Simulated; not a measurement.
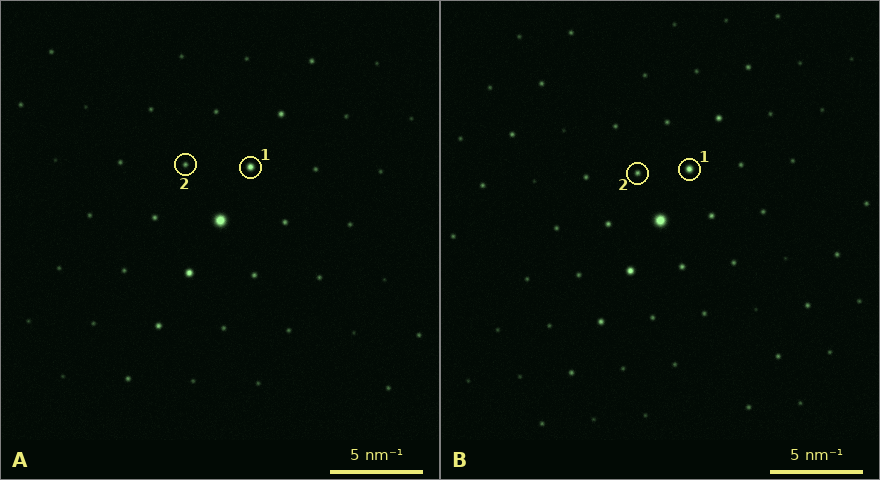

Kinematic electron diffraction patterns (300 kV, B = 0.5 Å², same scale) along [010] of the run's own cell, for the start and the end of one relaxation of SrMo2 with DFT PBE, scalar-relativistic, plane waves, PAW. k mesh 10×6×6. The start is a generated model structure, and the relaxation ends in the nearest stationary point of its symmetry, not necessarily the ground state. Spot 1 is 0 0 -2 and spot 2 is -1 0 -1 in both.

Start structure:

```
Sr Mo
1.0
     4.28675    0.00000    0.00000
     0.00000    6.62954    0.00000
     0.00000    0.00000    6.21829
Sr Mo
2 4
Direct
  0.50000 0.50000 0.50000
  0.00000 0.00000 0.00000
  0.26600 0.94237 0.50000
  0.76600 0.55763 0.00000
  0.73400 0.05763 0.50000
  0.23400 0.44237 0.00000
```

**Which pattern belongs to the start structure, and which to the relaxed one?**

B is the start: its cell gives d(1) = 3.109 Å, d(2) = 3.529 Å and an angle of 55.4°. A is the relaxed structure, with d(1) = 2.990 Å (-3.8 %), d(2) = 2.808 Å (-20.4 %) and 62.0°.

**What did the relaxation do to the structure and the energy?**

The volume changed by -14.8 % to 25.09 Å³ an atom; with the mean shift removed, the atoms moved by up to 0.40 Å relative to the cell; the space group stayed Pnnm (No. 58); the free energy fell by 650 meV an atom. Relaxed cell: a = 3.181 Å, b = 7.915 Å, c = 5.980 Å, α = 90.00°, β = 90.00°, γ = 90.00°.

The PBE cell relaxation behind this (6 atoms in its input) took 5.6 min (wall time) on one thread of Intel Xeon 6975P-C (Granite Rapids), with a peak memory of 0.82 GiB. The command was `dft run input.yaml --threads 1 --pin off --max-ram 2560MiB --backend cpu --events-out ev --progress --plain --runs-dir out`. The host was shared, and the program was a development build.
